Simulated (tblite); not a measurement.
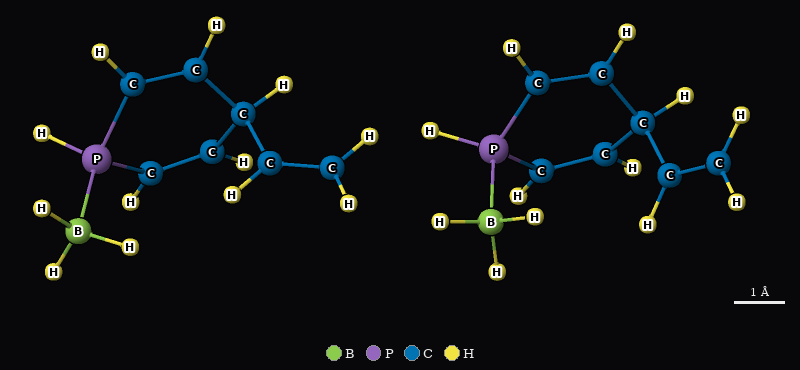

Two geometries of C$_{7}$H$_{12}$BP, drawn at one scale. One is the start of a relaxation, the other its converged end. A ball-and-stick model, seen from a free direction.

All numbers below come from GFN2-xTB geometry optimisation, gas phase in tblite. 

### Which geometry has the lower energy?

The left one is the relaxed one. The atom that moves furthest after the best rigid fit is an H atom (1.05 Å). By element the largest moves are H 1.05 Å, C 0.42 Å, B 0.32 Å, P 0.22 Å. Some distances before and after: C–C 1.535 → 1.503 Å, C–P 1.769 → 1.799 Å, C–H 1.116 → 1.095 Å, C–C 1.344 → 1.327 Å. Bond angles that change, for instance: C–P–H 111.6° → 99.8°, C–P–H 110.3° → 100.0°, B–P–C 110.2° → 120.1°. Groups turn about C–C by about 45°, B–P by about 35°. After 111 geometry steps the energy has fallen by 11.4 kcal/mol. The run took 0.99 s on 1 thread of Arm Neoverse V1, with other jobs on the host.
